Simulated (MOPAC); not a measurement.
Frequency calculation of Si3H7O (part 1 of 3)

Si3H7O, multiplicity 2, SMILES [SiH3]O[SiH][SiH3], computed with PM7, unrestricted, dispersion built in (MOPAC 23.2.5).

The geometry was optimised with PM7.

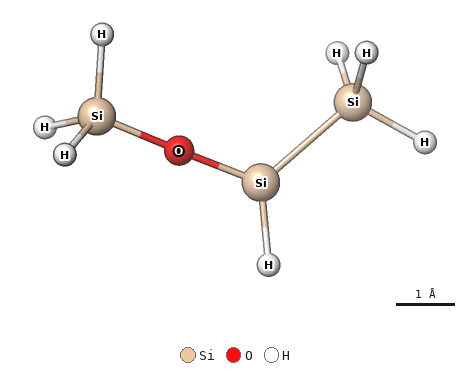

*The structure as given in the input (ball-and-stick view, seen at a tilt).*

The input (input.mop)
```
PM7 THERMO(200,600,200) DOUBLET UHF FORCE AUX(PRECISION=6) T=10M THREADS=1
H7OSi3

Si -2.020966 1 1.218498 1 -0.001022 1
O -1.020763 1 -0.010312 1 0.168881 1
Si -0.010099 1 -1.198054 1 0.330663 1
Si 2.058668 1 -0.885586 1 -0.205559 1
H -2.915813 1 0.985904 1 -1.129061 1
H -2.824552 1 1.384792 1 1.204894 1
H -1.281277 1 2.452543 1 -0.240489 1
H -0.551684 1 -2.437997 1 0.840134 1
H 2.672024 1 0.187724 1 0.581413 1
H 2.857077 1 -2.093772 1 0.027534 1
H 2.212665 1 -0.541194 1 -1.621688 1
```

Launched with:
```bash
mopac input.mop
```

The program's output
```
MOPAC v23.2.5
PM7 CALCULATION RESULTS

 *  PM7        - The PM7 Hamiltonian to be used
 *  DOUBLET    - SPIN STATE DEFINED AS A DOUBLET
 *  UHF        - UNRESTRICTED HARTREE-FOCK CALCULATION
 *  FORCE      - FORCE CALCULATION SPECIFIED
 *  THREADS=1  - MULTI-THREADING NOT USED
 *  AUX        - OUTPUT AUXILIARY INFORMATION
 *  THERMO     - THERMODYNAMIC QUANTITIES TO BE CALCULATED
PM7 THERMO(200,600,200) DOUBLET UHF FORCE AUX(PRECISION=6) T=10M THREADS=1
 H7OSi3

   ATOM   CHEMICAL          X               Y               Z
  NUMBER   SYMBOL      (ANGSTROMS)     (ANGSTROMS)     (ANGSTROMS)

     1      Si         -2.02096600  *   1.21849800  *  -0.00102200  *
     2       O         -1.02076300  *  -0.01031200  *   0.16888100  *
     3      Si         -0.01009900  *  -1.19805400  *   0.33066300  *
     4      Si          2.05866800  *  -0.88558600  *  -0.20555900  *
     5       H         -2.91581300  *   0.98590400  *  -1.12906100  *
     6       H         -2.82455200  *   1.38479200  *   1.20489400  *
     7       H         -1.28127700  *   2.45254300  *  -0.24048900  *
     8       H         -0.55168400  *  -2.43799700  *   0.84013400  *
     9       H          2.67202400  *   0.18772400  *   0.58141300  *
    10       H          2.85707700  *  -2.09377200  *   0.02753400  *
    11       H          2.21266500  *  -0.54119400  *  -1.62168800  *

          CARTESIAN COORDINATES

    NO.       ATOM           X           Y           Z

     1        Si         -2.0210      1.2185     -0.0010
     2         O         -1.0208     -0.0103      0.1689
     3        Si         -0.0101     -1.1981      0.3307
     4        Si          2.0587     -0.8856     -0.2056
     5         H         -2.9158      0.9859     -1.1291
     6         H         -2.8246      1.3848      1.2049
     7         H         -1.2813      2.4525     -0.2405
     8         H         -0.5517     -2.4380      0.8401
     9         H          2.6720      0.1877      0.5814
    10         H          2.8571     -2.0938      0.0275
    11         H          2.2127     -0.5412     -1.6217

           Empirical Formula: H7 O Si3  =    11 atoms

      MOLECULAR POINT GROUP   :   C1

 DOUBLET STATE CALCULATION

          UHF CALCULATION, NO. OF ALPHA ELECTRONS =   13
                           NO. OF BETA  ELECTRONS =   12

          HEAT OF FORMATION =     -82.020889 KCALS/MOLE

          CARTESIAN COORDINATE DERIVATIVES

   NUMBER  ATOM         X            Y            Z

     1      Si      0.026380     0.006007    -0.005038
     2       O      0.004341     0.001447    -0.033166
     3      Si      0.010147    -0.034630     0.013118
     4      Si     -0.018537     0.039255     0.009729
     5       H      0.000508     0.005549     0.017052
     6       H     -0.002199    -0.004054     0.005944
     7       H     -0.012124    -0.003594     0.001963
     8       H     -0.021710     0.009878     0.007294
     9       H      0.004636    -0.022482    -0.005090
    10       H     -0.002624    -0.004379     0.001786
    11       H      0.011183     0.007004    -0.013592

 DIPOLE           X         Y         Z       TOTAL
 POINT-CHG.    -0.421     0.256    -0.040     0.494
 HYBRID        -0.275    -0.259     0.042     0.380
 SUM           -0.696    -0.003     0.002     0.696

          GRADIENT NORM =   0.08624

          MOLECULAR WEIGHT =  107.31

          ROTATIONAL CONSTANTS IN CM(-1)

          A =    0.33222529   B =    0.04542617   C =    0.04106196

           PRINCIPAL MOMENTS OF INERTIA IN UNITS OF 10**(-40)*GRAM-CM**2

          A =       84.2583   B =      616.2252   C =      681.7198

          ORIENTATION OF MOLECULE IN FORCE CALCULATION

    NO.       ATOM         X         Y         Z

     1         Si      -2.3003   -0.5658    0.1037
     2          O      -0.7068   -0.5658    0.1037
     3         Si       0.8607   -0.5314    0.1037
     4         Si       1.8611    1.3492   -0.2535
     5          H      -2.8029   -1.2276   -1.0950
     6          H      -2.8044   -1.2756    1.2741
     7          H      -2.8132    0.7993    0.1315
     8          H       1.5313   -1.7882    0.3509
     9          H       1.5023    2.3587    0.7464
    10          H       3.3188    1.1953   -0.1987
    11          H       1.5412    1.8990   -1.5737

    FIRST DERIVATIVES WILL BE USED IN THE CALCULATION OF SECOND DERIVATIVES

          ESTIMATED TIME TO COMPLETE CALCULATION =        1.03 SECONDS

    FOR POINT-GROUP C1   THERE ARE   1 UNIQUE SYMMETRY FUNCTIONS.

 STEP:   1 TIME =     0.02 SECS, INTEGRAL =      0.02 TIME LEFT:    599.97
 STEP:   2 TIME =     0.02 SECS, INTEGRAL =      0.03 TIME LEFT:    599.95
 STEP:   3 TIME =     0.02 SECS, INTEGRAL =      0.05 TIME LEFT:    599.93
 STEP:   4 TIME =     0.02 SECS, INTEGRAL =      0.07 TIME LEFT:    599.91
 STEP:   5 TIME =     0.02 SECS, INTEGRAL =      0.09 TIME LEFT:    599.90
 STEP:   6 TIME =     0.02 SECS, INTEGRAL =      0.10 TIME LEFT:    599.88
 STEP:   7 TIME =     0.02 SECS, INTEGRAL =      0.12 TIME LEFT:    599.86
 STEP:   8 TIME =     0.02 SECS, INTEGRAL =      0.14 TIME LEFT:    599.84
 STEP:   9 TIME =     0.02 SECS, INTEGRAL =      0.16 TIME LEFT:    599.82
 STEP:  10 TIME =     0.02 SECS, INTEGRAL =      0.18 TIME LEFT:    599.80
 STEP:  11 TIME =     0.02 SECS, INTEGRAL =      0.20 TIME LEFT:    599.79
 STEP:  12 TIME =     0.02 SECS, INTEGRAL =      0.22 TIME LEFT:    599.77
 STEP:  13 TIME =     0.02 SECS, INTEGRAL =      0.23 TIME LEFT:    599.75
 STEP:  14 TIME =     0.02 SECS, INTEGRAL =      0.25 TIME LEFT:    599.73
 STEP:  15 TIME =     0.02 SECS, INTEGRAL =      0.27 TIME LEFT:    599.72
 STEP:  16 TIME =     0.02 SECS, INTEGRAL =      0.28 TIME LEFT:    599.70
 STEP:  17 TIME =     0.02 SECS, INTEGRAL =      0.30 TIME LEFT:    599.69
 STEP:  18 TIME =     0.02 SECS, INTEGRAL =      0.31 TIME LEFT:    599.67
 STEP:  19 TIME =     0.02 SECS, INTEGRAL =      0.33 TIME LEFT:    599.66
 STEP:  20 TIME =     0.02 SECS, INTEGRAL =      0.34 TIME LEFT:    599.64
 STEP:  21 TIME =     0.02 SECS, INTEGRAL =      0.36 TIME LEFT:    599.62
 STEP:  22 TIME =     0.02 SECS, INTEGRAL =      0.38 TIME LEFT:    599.61
 STEP:  23 TIME =     0.02 SECS, INTEGRAL =      0.39 TIME LEFT:    599.59
 STEP:  24 TIME =     0.02 SECS, INTEGRAL =      0.41 TIME LEFT:    599.58
 STEP:  25 TIME =     0.02 SECS, INTEGRAL =      0.43 TIME LEFT:    599.55
 STEP:  26 TIME =     0.02 SECS, INTEGRAL =      0.45 TIME LEFT:    599.54
 STEP:  27 TIME =     0.02 SECS, INTEGRAL =      0.46 TIME LEFT:    599.52
 STEP:  28 TIME =     0.01 SECS, INTEGRAL =      0.47 TIME LEFT:    599.52
 STEP:  29 TIME =     0.02 SECS, INTEGRAL =      0.48 TIME LEFT:    599.50
 STEP:  30 TIME =     0.02 SECS, INTEGRAL =      0.51 TIME LEFT:    599.48
 STEP:  31 TIME =     0.02 SECS, INTEGRAL =      0.52 TIME LEFT:    599.46
 STEP:  32 TIME =     0.02 SECS, INTEGRAL =      0.54 TIME LEFT:    599.45
 STEP:  33 TIME =     0.02 SECS, INTEGRAL =      0.55 TIME LEFT:    599.43

(To convert to Hartree/Bohr^2, multiply by (10^(-21) x N x a0^2)/(4.184 x 627.51) =  0.0642)

           FORCE MATRIX IN MILLIDYNES/ANGSTROM

                 Si  1       O  2      Si  3      Si  4       H  5       H  6
 ------------------------------------------------------------------------------
    Si    1   9.262050
     O    2   3.736851   8.786770
    Si    3   0.952344   4.302643   7.872534
    Si    4   0.035106   0.200229   1.485957   7.048093
     H    5   2.878344   0.264346   0.025364   0.002914   3.087994
     H    6   2.878061   0.262376   0.026478   0.003511   0.175027   3.087841
     H    7   2.881356   0.259404   0.031526   0.001503   0.176098   0.176309
     H    8   0.025770   0.220654   3.051198   0.139355   0.001236   0.001382
     H    9   0.006436   0.019203   0.179188   2.813334   0.000828   0.000576
     H   10   0.006003   0.025163   0.172058   2.804252   0.000777   0.000909
     H   11   0.006440   0.018953   0.179373   2.814805   0.000637   0.000697

                  H  7       H  8       H  9       H 10       H 11
 ------------------------------------------------------------------
     H    7   3.089618
     H    8   0.004674   3.199944
     H    9   0.000441   0.004646   3.021398
     H   10   0.000754   0.006678   0.193617   3.017618
     H   11   0.000470   0.004205   0.190554   0.193258   3.021150

          HEAT OF FORMATION =     -82.020889 KCALS/MOLE

          ZERO POINT ENERGY      39.389 KCAL/MOL

           NORMAL COORDINATE ANALYSIS (Total motion = 1 Angstrom)

   Root No.       1         2         3         4         5         6         7         8

                 1 A       2 A       3 A       4 A       5 A       6 A       7 A       8 A

                  82.0      95.2      99.7     150.6     209.8     339.1     435.9     517.5

           1   -0.0267    0.0019    0.0008   -0.0006    0.0238   -0.0005    0.0507    0.0011
           2   -0.0565    0.0067    0.0013   -0.0059   -0.0035    0.0001    0.0018    0.0000
           3    0.0127    0.0117   -0.0012   -0.0339    0.0001    0.0015   -0.0003    0.0000
           4   -0.0264    0.0019    0.0007   -0.0005    0.0199   -0.0005    0.0232    0.0002
           5    0.0708   -0.0077   -0.0016    0.0275    0.1449    0.0056   -0.0046   -0.0005
           6   -0.0143   -0.0083    0.0008    0.1635   -0.0240    0.0335    0.0016   -0.0055
           7   -0.0259    0.0019    0.0007    0.0001    0.0236   -0.0000   -0.0121   -0.0006
           8    0.0365   -0.0059    0.0014   -0.0058   -0.0463   -0.0098    0.0996    0.0025
           9   -0.0094   -0.0173    0.0126   -0.0341    0.0076   -0.0495   -0.0199    0.0241
          10    0.0629   -0.0046   -0.0017    0.0006   -0.0497    0.0011   -0.0604   -0.0016
          11   -0.0086    0.0024   -0.0020   -0.0007   -0.0236    0.0016   -0.0909   -0.0042
          12    0.0025    0.0085   -0.0112   -0.0067    0.0044    0.0040    0.0174   -0.0332
          13    0.0021   -0.0176    0.0009    0.1396    0.0610    0.0244    0.0576   -0.0007
          14   -0.0905   -0.0431    0.2055   -0.0001   -0.0492   -0.0002    0.0002    0.0000
          15    0.0193    0.0474   -0.1140   -0.0966    0.0096   -0.0090   -0.0024    0.0009
          16    0.0419    0.0099   -0.0014   -0.1134    0.0956   -0.0203    0.0582    0.0035
          17   -0.0976    0.0636   -0.1957   -0.0312   -0.0453   -0.0030   -0.0000    0.0001
          18    0.0175    0.0496   -0.1215   -0.0984    0.0061   -0.0091    0.0019    0.0011
          19   -0.1243    0.0132    0.0035   -0.0288   -0.0851   -0.0045    0.0498    0.0012
          20   -0.0936    0.0121   -0.0024   -0.0157   -0.0450   -0.0012    0.0017    0.0001
          21    0.0253   -0.0435    0.2291   -0.0778    0.0058   -0.0085   -0.0006    0.0021
          22   -0.0540    0.0048    0.0013    0.0044   -0.0776   -0.0049    0.0552   -0.0027
          23    0.0196   -0.0112    0.0063   -0.0461   -0.0954    0.1100    0.1306   -0.0168
          24   -0.0138   -0.0527    0.0360   -0.2508    0.0170    0.5743   -0.0162   -0.0691
          25    0.0699   -0.1921   -0.0573   -0.0286   -0.1074   -0.0504    0.0460   -0.1286
          26    0.0225    0.0561    0.0308   -0.0081   -0.0486   -0.0694   -0.0433   -0.2548
          27   -0.0265   -0.1133   -0.0642   -0.0096    0.0099    0.0598    0.0117    0.1877
          28    0.0539   -0.0079   -0.0026   -0.0002   -0.0393    0.0001   -0.0718   -0.0074
          29   -0.0746    0.0536    0.0147    0.0046    0.0750    0.0117   -0.2618   -0.0049
          30    0.0628    0.2427    0.0600    0.0293   -0.0104    0.0552    0.0500    0.1403
          31    0.1420    0.1814    0.0523    0.0326   -0.0998    0.0489    0.0433    0.1629
          32   -0.0120   -0.0953   -0.0536    0.0063   -0.0479    0.0885   -0.0465    0.3292
          33   -0.0180   -0.0773   -0.0458   -0.0114    0.0058    0.0303    0.0074    0.0765

   Root No.       9        10        11        12        13        14        15        16

                 9 A      10 A      11 A      12 A      13 A      14 A      15 A      16 A

                 524.2     610.2     693.3     696.5     741.2     843.7     855.4     857.9

           1   -0.0134   -0.0846   -0.0019    0.0004    0.0111   -0.0009   -0.0108   -0.0079
           2   -0.0003    0.0017   -0.0323    0.0127   -0.0032    0.0002   -0.0194   -0.0007
           3    0.0000   -0.0004    0.0120    0.0339    0.0009   -0.0000    0.0021   -0.0183
           4   -0.0020    0.0133    0.0006   -0.0000   -0.0063   -0.0008    0.0024    0.0019
           5   -0.0074    0.0070    0.0295   -0.0122    0.0315    0.0015   -0.0011   -0.0003
           6    0.0009   -0.0018   -0.0115   -0.0339   -0.0063   -0.0003   -0.0000   -0.0007
           7    0.0063    0.0955    0.0053   -0.0008   -0.0391   -0.0028    0.0004    0.0005
           8    0.0281    0.0109    0.0045   -0.0009   -0.0297   -0.0020   -0.0004    0.0003
           9   -0.0035   -0.0019   -0.0010   -0.0009    0.0055    0.0003   -0.0000   -0.0004
          10    0.0214   -0.0191   -0.0015    0.0002    0.0067   -0.0099    0.0000    0.0001
          11   -0.0295   -0.0154   -0.0008    0.0001    0.0049   -0.0251    0.0003    0.0005
          12    0.0033    0.0029    0.0001   -0.0001   -0.0010    0.0052    0.0000    0.0001
          13   -0.0154   -0.0956   -0.0600    0.4013    0.0217    0.0206    0.1536    0.2025
          14    0.0017   -0.0020    0.1266   -0.0409    0.0098   -0.0077    0.3325   -0.2035
          15   -0.0001    0.0067   -0.0497   -0.1157   -0.0102   -0.0044   -0.2541    0.0185
          16   -0.0159   -0.0895   -0.3072   -0.2539   -0.0015    0.0190    0.1853   -0.0690
          17    0.0019   -0.0016    0.1209   -0.0576    0.0101   -0.0066    0.2693    0.2108
          18    0.0002   -0.0047   -0.0351   -0.1252    0.0023    0.0042    0.2512    0.0941
          19   -0.0104   -0.1149    0.3552   -0.1495    0.0845    0.0250   -0.0836    0.0528
          20    0.0008   -0.0104    0.1114   -0.0437    0.0254    0.0095   -0.0341    0.0129
          21   -0.0003    0.0014   -0.0482   -0.1325   -0.0035    0.0015   -0.0558    0.4184
          22    0.0328    0.2164   -0.0565    0.0074    0.6144    0.0291   -0.0026   -0.0061
          23    0.0381    0.0718   -0.0275    0.0027    0.3069    0.0129   -0.0019   -0.0030
          24   -0.0140   -0.0103    0.0034   -0.0050   -0.0547   -0.0018    0.0000    0.0002
          25   -0.2184    0.0626    0.0021    0.0005   -0.0134    0.1349   -0.0012   -0.0051
          26   -0.1335    0.0141    0.0003    0.0008   -0.0263    0.2040   -0.0012   -0.0039
          27    0.0319    0.0020    0.0006   -0.0008    0.0196   -0.1671    0.0009    0.0023
          28    0.0531   -0.0237   -0.0010    0.0002    0.0013    0.0254   -0.0004   -0.0006
          29    0.3399   -0.1186   -0.0016    0.0006   -0.0144    0.2625   -0.0030   -0.0066
          30   -0.0550    0.0228    0.0003   -0.0005    0.0041   -0.0580   -0.0005   -0.0030
          31   -0.1936    0.0617    0.0019   -0.0013   -0.0138    0.1380   -0.0002   -0.0005
          32   -0.0836    0.0110   -0.0002   -0.0008   -0.0300    0.2526   -0.0016   -0.0050
          33    0.0274   -0.0055   -0.0006   -0.0001   -0.0076    0.0790   -0.0006   -0.0020

   Root No.      17        18        19        20        21        22        23        24

                17 A      18 A      19 A      20 A      21 A      22 A      23 A      24 A

                 858.3     867.7     869.2    1084.3    2276.8    2279.0    2291.4    2301.4
```

Time and hardware: the MOPAC run behind this (11 atoms in its input) took 0.6 s (wall time) on one thread of Intel Xeon 6975P-C (Granite Rapids). The host was shared, so the time is rough.
